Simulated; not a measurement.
# Run report: PtHSe2, geometry relaxation (part 1 of 3)

- system: PtHSe2 (slab, 4 atoms in the cell)
- method: DFT PBE+D3(BJ), scalar-relativistic, plane waves, PAW, PAW set soft_1, spin-polarised

The input holds or restrains some coordinates. Forces given for the steps count only the free coordinates. Figures and captions count atoms from 1; the log counts them from 0 in places.

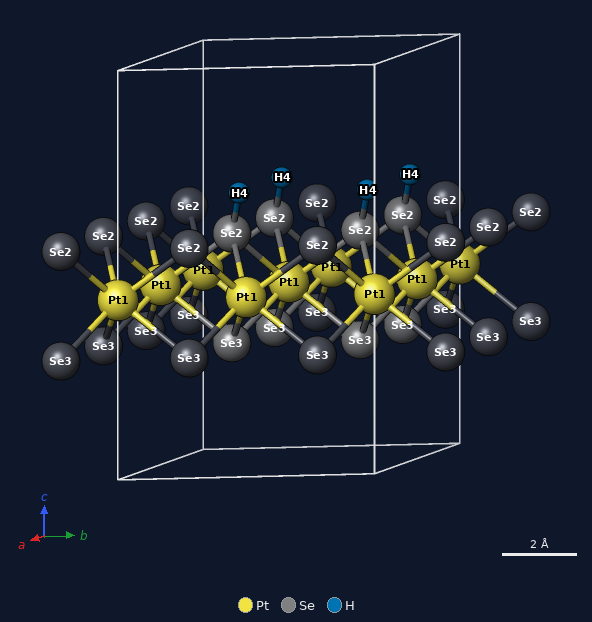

The input geometry (ball-and-stick view of the 2 × 2 repeat of the cell, with the vacuum cut short, seen slightly off an axis; neighbours outside the cell are drawn fainter; atoms are numbered from 1 in the order of the input). An atom can appear more than once, as a periodic image. Near neighbours in the periodic cell (some may lie outside the picture): Pt has 6 Se at 2.55 Å; Se has 1 H at 1.61 Å and 3 Pt at 2.55 Å; Se has 3 Pt at 2.55 Å; H has 1 Se at 1.61 Å.

## Input file
```yaml
crystal:
  lattice:
    - [3.5659184011, 0.0, 0.0]
    - [-1.7829592006, 3.0881759232, 0.0]
    - [0.0, 0.0, 18.5146309932]
  atoms:
    - { symbol: Pt, position: [0.0, 0.0, 0.297457481] }
    - { symbol: Se, position: [0.3333333333, 0.6666666667, 0.3788696084] }
    - { symbol: Se, position: [0.3333333333, 0.6666666667, 0.2160453536] }
    - { symbol: H, position: [0.6666666667, 0.8333333333, 0.4458852066], spin: 1.0 }
basis:
  ecutwfc: 420
kpoints:
  mp_grid: { grid: [9, 9, 1] }
hamiltonian:
  xc: pbe
  pseudopotentials: { kind: paw, paw: { folder: soft_1 } }
  dispersion: d3bj
scf:
  occupations: { method: gaussian, width: 0.1 }
output:
  forces: true
  eigenvalues: true
  populations: true
magnetization:
  spin_polarized: true
relax:
  adjacent_minimum: "off"
  f_tol: 0.025
  max_steps: 16
  constraints: [{ sites: [0, 1, 2] }, { sites: [3], fix: xy }]
efield:
  axis: 3
  dipole_correction: true
  ramp_width: 0.04
```

Machine: 2 threads of Arm Neoverse V2, 24 GiB of memory available, shared host.

Launch command:
```bash
dft run input.yaml --threads 2 --pin off --max-ram 6144MiB --backend cpu --events-out ev --progress --plain --runs-dir out
```

## Log
```
Engine: dft, aarch64-unknown-linux-gnu
Pseudopotentials: kind: paw
Pseudopotential: Pt, paw, valence charge 18, recommended cutoff 420 eV (normal), [file]
Pseudopotential: Se, paw, valence charge 16, recommended cutoff 420 eV (normal), [file]
Pseudopotential: H, paw, valence charge 1, recommended cutoff 420 eV (normal), [file]
Functional definition: PBE
  parameter kappa = 0.804
  parameter beta = 0.06672455060314922
  exchange = pbe_x(kappa = kappa, mu = beta*pi^2/3)
  correlation = pbe_c(beta = beta)
Crystal: 4 atoms, lattice volume = 203.887 Å³
Basis set: ecut = 420 eV, 3943 PW (Γ), exchange–correlation on 48×48×250 points (8 copies of the dense FFT grid, shifted against one another)
Bands: 32, of which v1, the nominal top of the filled ones, is band 26 counted from 1 (25 counted from 0)
Symmetry: 2 space group operations
k-points: 25 of 81 (time reversal used)
Non-local potential: Pt, projectors of the file, l = 0: 3, l = 1: 2, l = 2: 2, l = 3: 1
Non-local potential: Se, projectors of the file, l = 0: 2, l = 1: 2, l = 2: 3, l = 3: 1
Non-local potential: H, projectors of the file, l = 0: 2, l = 1: 1
PAW form: soft (Blöchl's): semilocal exchange-correlation on the pseudo side does not see the compensation charge
PAW one-centre angular grid: Pt, 590 points (default); XC on 64 Gauss nodes
PAW one-centre angular grid: Se, 590 points (default); XC on 64 Gauss nodes
PAW one-centre angular grid: H, 110 points (default); XC on 64 Gauss nodes
Initial density: superposition of atomic densities (neutral atoms: chi_scale 0, normalization atom)
Starting moments: Σ|m| = 1 μB on 1 of 4 sites
Initial wavefunctions: pseudopotential atomic-orbital guess
Functional: x = pbe(κ = 0.804, μ = 0.2195149727645171), c = pbe(β = 0.06672455060314922)
SCF iter   1: F=—  HF=-23478.378945 eV  |F-HF|=—  |Δ(HF+E_count)|=         —  Δρ=2.14e-2 (↑1.68e-2 ↓2.14e-2)  dr2=2.52e0  dr2_m=1.52e-1  M=0.365 μB ∫|m|=0.561 μB  β_m=0.30  ethr=3.10e-3  p=-0.000 e·Å  D=-1.21e-5 V/Å  ΔV_dip=0.00 eV  dr2_dipole=3.72e-2  V_vac-E_F(+/−)=4.66/4.66 eV  ⟨swp⟩=7.3  Hψ=7377  notcnv=0
efield: sawtooth ramp at fractional position 0.8110 (placed from the atoms, in the widest stretch of the axis that holds none; the zero of the levels goes with the place), width 0.0400; the density the first Hamiltonian is built on has a dipole p = -0.000 e·Å; the dipole correction subtracts the counter field D = -1.21e-5 V/Å, which shifts the + side's vacuum level by +0.00 eV against the − side's; the planar-averaged density in the ramp window peaks in size at 2.6e-5 e/Å³
preconditioner: auto → LDOS  [metal: Δε(μ)=0.053 eV  Ē_g=9.649 eV  σ=0.100 eV  W_gap=0.28  n_scr=42 (ndim 8)  ℏωp=12.5 eV  f_vac=0.631  D(μ)=2.29/eV (n_scr^D=8)]
spin=Collinear: LDOS preconditioning applied to the charge; magnetization (m = ρ↑ − ρ↓) channel mixes plain (no charge-response kernel on spin).
SCF iter   2: F=—  HF=-23478.432897 eV  |F-HF|=—  |Δ(HF+E_count)|=   5.40e-2  Δρ=1.65e-2 (↑1.18e-2 ↓1.65e-2)  dr2=1.44e0  dr2_m=1.10e-1  M=0.281 μB ∫|m|=0.443 μB  β_m=0.30  ethr=3.10e-3  p=0.017 e·Å  D=1.47e-2 V/Å  ΔV_dip=-0.27 eV  dr2_dipole=3.54e-3  V_vac-E_F(+/−)=4.46/4.73 eV  ⟨swp⟩=2.4  Hψ=2465  notcnv=0  defer=74  κ⁻¹=1.0e0(r=1)
SCF iter   3: F=—  HF=-23478.395828 eV  |F-HF|=—  |Δ(HF+E_count)|=   3.71e-2  Δρ=9.93e-3 (↑5.51e-3 ↓9.93e-3)  dr2=3.46e-1  dr2_m=7.83e-2  M=0.229 μB ∫|m|=0.359 μB  β_m=0.30  ethr=2.82e-3  p=0.042 e·Å  D=3.75e-2 V/Å  ΔV_dip=-0.69 eV  dr2_dipole=1.89e-3  V_vac-E_F(+/−)=4.11/4.80 eV  ⟨swp⟩=2.2  Hψ=2030  notcnv=0  defer=76  κ⁻¹=3.9e-2(r=2)
SCF iter   4: F=—  HF=-23478.443722 eV  |F-HF|=—  |Δ(HF+E_count)|=   4.79e-2  Δρ=6.85e-3 (↑4.59e-3 ↓6.85e-3)  dr2=8.87e-2  dr2_m=5.25e-2  M=0.197 μB ∫|m|=0.305 μB  β_m=0.30  ethr=6.79e-4  p=0.052 e·Å  D=4.58e-2 V/Å  ΔV_dip=-0.85 eV  dr2_dipole=2.41e-3  V_vac-E_F(+/−)=4.05/4.90 eV  ⟨swp⟩=2.0  Hψ=2162  notcnv=0  defer=79  κ⁻¹=7.5e-3(r=3)
SCF iter   5: F=—  HF=-23478.484479 eV  |F-HF|=—  |Δ(HF+E_count)|=   4.08e-2  Δρ=5.01e-3 (↑4.22e-3 ↓5.01e-3)  dr2=2.34e-2  dr2_m=3.48e-2  M=0.176 μB ∫|m|=0.265 μB  β_m=0.30  ethr=1.74e-4  p=0.052 e·Å  D=4.66e-2 V/Å  ΔV_dip=-0.86 eV  dr2_dipole=9.62e-4  V_vac-E_F(+/−)=4.11/4.97 eV  ⟨swp⟩=1.9  Hψ=2068  notcnv=0  defer=82  κ⁻¹=1.4e-3(r=4)
SCF iter   6: F=—  HF=-23478.513221 eV  |F-HF|=—  |Δ(HF+E_count)|=   2.87e-2  Δρ=3.62e-3 (↑3.43e-3 ↓3.62e-3)  dr2=2.30e-3  dr2_m=2.28e-2  M=0.160 μB ∫|m|=0.235 μB  β_m=0.30  ethr=4.58e-5  p=0.047 e·Å  D=4.18e-2 V/Å  ΔV_dip=-0.77 eV  dr2_dipole=8.38e-5  V_vac-E_F(+/−)=4.26/5.03 eV  ⟨swp⟩=2.1  Hψ=2277  notcnv=0  defer=82  κ⁻¹=5.9e-5(r=5)
SCF iter   7: F=—  HF=-23478.531155 eV  |F-HF|=—  |Δ(HF+E_count)|=   1.79e-2  Δρ=2.96e-3 (↑2.71e-3 ↓2.96e-3)  dr2=6.13e-4  dr2_m=1.50e-2  M=0.143 μB ∫|m|=0.207 μB  β_m=0.30  ethr=4.50e-6  p=0.045 e·Å  D=3.96e-2 V/Å  ΔV_dip=-0.73 eV  dr2_dipole=5.99e-5  V_vac-E_F(+/−)=4.31/5.05 eV  ⟨swp⟩=2.0  Hψ=2379  notcnv=0  defer=80  κ⁻¹=1.4e-5(r=6)
SCF iter   8: F=—  HF=-23478.542754 eV  |F-HF|=—  |Δ(HF+E_count)|=   1.16e-2  Δρ=2.48e-3 (↑2.11e-3 ↓2.48e-3)  dr2=8.60e-4  dr2_m=9.83e-3  M=0.129 μB ∫|m|=0.183 μB  β_m=0.30  ethr=1.20e-6  p=0.044 e·Å  D=3.90e-2 V/Å  ΔV_dip=-0.72 eV  dr2_dipole=1.00e-4  V_vac-E_F(+/−)=4.33/5.05 eV  ⟨swp⟩=2.3  Hψ=2154  notcnv=0  defer=80  κ⁻¹=7.2e-6(r=7)
SCF iter   9: F=—  HF=-23478.550155 eV  |F-HF|=—  |Δ(HF+E_count)|=   7.40e-3  Δρ=1.94e-3 (↑1.80e-3 ↓1.94e-3)  dr2=1.02e-4  dr2_m=6.50e-3  M=0.118 μB ∫|m|=0.164 μB  β_m=0.72  ethr=1.20e-6  p=0.042 e·Å  D=3.74e-2 V/Å  ΔV_dip=-0.69 eV  dr2_dipole=8.60e-6  V_vac-E_F(+/−)=4.37/5.06 eV  ⟨swp⟩=2.0  Hψ=2111  notcnv=0  defer=80
Mixer restart at iter 9: flushing history
spin-set hold released at iteration 9 (site moments contracting): the magnetisation degrees of freedom join the quasi-Newton model from the next iteration; the mixer history was flushed
SCF iter  10: F=—  HF=-23478.559948 eV  |F-HF|=—  |Δ(HF+E_count)|=   9.79e-3  Δρ=1.17e-3 (↑9.44e-4 ↓1.17e-3)  dr2=2.54e-4  dr2_m=2.08e-3  M=0.092 μB ∫|m|=0.122 μB  β_m=0.49  ethr=2.00e-7  p=0.042 e·Å  D=3.74e-2 V/Å  ΔV_dip=-0.69 eV  dr2_dipole=3.68e-5  V_vac-E_F(+/−)=4.37/5.07 eV  ⟨swp⟩=3.0  Hψ=2628  notcnv=0  defer=80
density mixer auto → msr1: a metal under ldos (density of states about μ 1.17 of a free-electron gas's, 42 screened modes)
SCF iter  11: F=—  HF=-23478.564881 eV  |F-HF|=—  |Δ(HF+E_count)|=   4.93e-3  Δρ=3.00e-4 (↑2.84e-4 ↓3.00e-4)  dr2=1.01e-4  dr2_m=1.47e-4  M=0.052 μB ∫|m|=0.060 μB  β_m=0.75  ethr=2.00e-7  p=0.042 e·Å  D=3.68e-2 V/Å  ΔV_dip=-0.68 eV  dr2_dipole=1.22e-5  V_vac-E_F(+/−)=4.39/5.07 eV  ⟨swp⟩=3.1  Hψ=3275  notcnv=0  defer=80
SCF iter  12: F=—  HF=-23478.565382 eV  |F-HF|=—  |Δ(HF+E_count)|=   5.01e-4  Δρ=1.60e-4 (↑1.39e-4 ↓1.60e-4)  dr2=2.88e-5  dr2_m=3.77e-5  M=0.032 μB ∫|m|=0.034 μB  β_m=0.87  ethr=1.98e-7  p=0.041 e·Å  D=3.66e-2 V/Å  ΔV_dip=-0.68 eV  dr2_dipole=2.67e-6  V_vac-E_F(+/−)=4.39/5.07 eV  ⟨swp⟩=2.4  Hψ=2526  notcnv=0  defer=81
SCF iter  13: F=—  HF=-23478.565449 eV  |F-HF|=—  |Δ(HF+E_count)|=   6.70e-5  Δρ=7.78e-5 (↑7.78e-5 ↓6.82e-5)  dr2=2.01e-6  dr2_m=9.54e-6  M=0.016 μB ∫|m|=0.016 μB  β_m=0.94  ethr=3.06e-8  p=0.041 e·Å  D=3.64e-2 V/Å  ΔV_dip=-0.67 eV  dr2_dipole=8.62e-9  V_vac-E_F(+/−)=4.40/5.07 eV  ⟨swp⟩=13.3  Hψ=8699  notcnv=0
SCF iter  14: F=—  HF=-23478.565470 eV  |F-HF|=—  |Δ(HF+E_count)|=   2.13e-5  Δρ=3.11e-5 (↑2.30e-5 ↓3.11e-5)  dr2=3.47e-6  dr2_m=7.92e-7  M=0.004 μB ∫|m|=0.004 μB  β_m=0.85  ethr=3.94e-9  p=0.041 e·Å  D=3.64e-2 V/Å  ΔV_dip=-0.67 eV  dr2_dipole=3.42e-7  V_vac-E_F(+/−)=4.40/5.07 eV  ⟨swp⟩=6.5  Hψ=7016  notcnv=0
SCF iter  15: F=—  HF=-23478.565471 eV  |F-HF|=—  |Δ(HF+E_count)|=   6.42e-7  Δρ=1.14e-5 (↑7.84e-6 ↓1.14e-5)  dr2=9.27e-7  dr2_m=6.82e-8  M=0.001 μB ∫|m|=0.001 μB  β_m=0.90  ethr=3.94e-9  p=0.041 e·Å  D=3.64e-2 V/Å  ΔV_dip=-0.67 eV  dr2_dipole=9.28e-8  V_vac-E_F(+/−)=4.40/5.07 eV  ⟨swp⟩=7.4  Hψ=6288  notcnv=0
SCF iter  16: F=-23478.565471 eV  HF=-23478.565471 eV  |F-HF|=1.56e-7  |Δ(HF+E_count)|=   3.27e-8  Δρ=5.00e-6 (↑3.65e-6 ↓5.00e-6)  dr2=2.25e-7  dr2_m=7.12e-9  M=0.000 μB ∫|m|=0.000 μB  ethr=1.82e-9  p=0.041 e·Å  D=3.64e-2 V/Å  ΔV_dip=-0.67 eV  dr2_dipole=4.37e-8  V_vac-E_F(+/−)=4.40/5.07 eV  ⟨swp⟩=4.8  Hψ=4914  notcnv=0
WARN: the starting moments were not kept: the SCF closed with an absolute magnetisation of 3.2e-4 μB, where they sum to 1 μB in size (1 site). That is at most 0.1 of that sum. Measured as dr2_m measures the in/out step, that magnetisation stands 1.2e-8 eV from none, at or under the dr2_threshold of 1.6e-5 eV: it is no larger than a step whose dr2_m would equal this threshold. The system may hold no moment; this SCF shows only that its start led to no more than that. To try another start: raise the starting moments (crystal.atoms[].spin, magnetization.per_species, magnetization.initial_magnetization, or on a non-collinear deck that types none of these the spinor_matrix: blocks that start its atoms; where the total moment is fixed, keep their sum and leave initial_magnetization as it is; typed ones take the place of any that the run laid by itself, positive ones on a crystal's lanthanoids without a Hubbard term where scf.initial_density.shell_occupations: [] is typed) or, if the notice of its spin-set hold's release reads "site moments contracting" or "site moments show no strong build", lengthen the hold (scf.mixing.spin_hold: { on: { confirm: 4 } }). Each may lead to a state that holds a moment. A second SCF, from the converged charge density, with the starting moments and any scf.initial_density.shell_occupations laid on it anew, would have followed, and was not run: the deck does not ask for one (magnetization.retry_lost_moments is false, the default). To let it run, set magnetization.retry_lost_moments: true and run the deck again, where that key's refused combinations let it; where memory then withholds it, that run's warning says so.
SCF 1 converged in 16 iterations: F = -23478.565471 eV  dr2 = 2.25e-7
  greatest PAW one-centre occupation: 1.000 electrons in one spin orbital (limit 2), on the Pt atom at site 0 (counted from 0), in its partial waves of l = 0
relax step   1: F+E_penalty+E_count = -23478.56547097 eV  Δ(F+E_penalty+E_count) = +0.000e0 eV  max|allowed force component| = 2.377e-1 eV/Å  Δτ_max = 0.0000 Å  (16 SCF iters, dr2 threshold 1.56e-5 eV, accepted)
Initial density: handed on by an earlier stage of this run
Starting moments: Σ|m| = 1 μB on 1 of 4 sites; this step starts from the density that it was given
Initial wavefunctions: those handed on with the density
iter 1 solved again at ethr=2.57e-6 eV; its pass at ethr=3.10e-3 eV (dr2=1.31e-3 eV) is discarded
```
